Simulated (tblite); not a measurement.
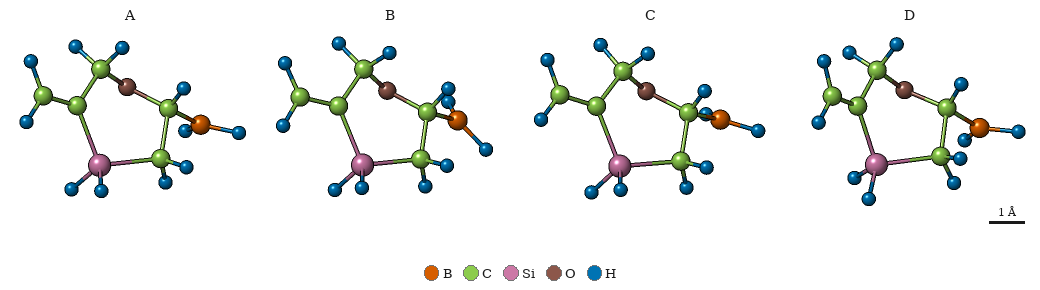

4 geometries from one relaxation of C₅H₁₁BOSi, in shuffled order. The picture is a ball-and-stick view, seen at a tilt.

These are results of GFN2-xTB geometry optimisation, gas phase in tblite 0.8.0, not measurements. 

**Put them in the order of the run, from the start to the converged end.**

B, C, A, D. They are steps 0, 40, 76, 118, at +0.568 eV, +0.101 eV, +0.041 eV relative to the last. The largest move after the best rigid fit is that of an H atom, 1.14 Å. Largest moves by element: H 1.14 Å, C 0.56 Å, Si 0.51 Å, B 0.30 Å, O 0.15 Å. Near-neighbour distances that change, for instance: O–Si 2.847 → 2.687 Å, C–Si 1.854 → 1.907 Å, C–C 1.508 → 1.558 Å, C–O 1.378 → 1.421 Å. Bond angles that change, for instance: B–C–C 105.2° → 91.2°, B–C–H 105.7° → 118.1°, O–C–H 113.7° → 105.3°. Among other motions, torsion angles change about B–C by about 45°, C–Si by about 35°, C–C by about 35°. After 118 geometry steps the energy has fallen by 0.568 eV. Cost: 1.6 s on 1 thread of Arm Neoverse N1 (shared host).
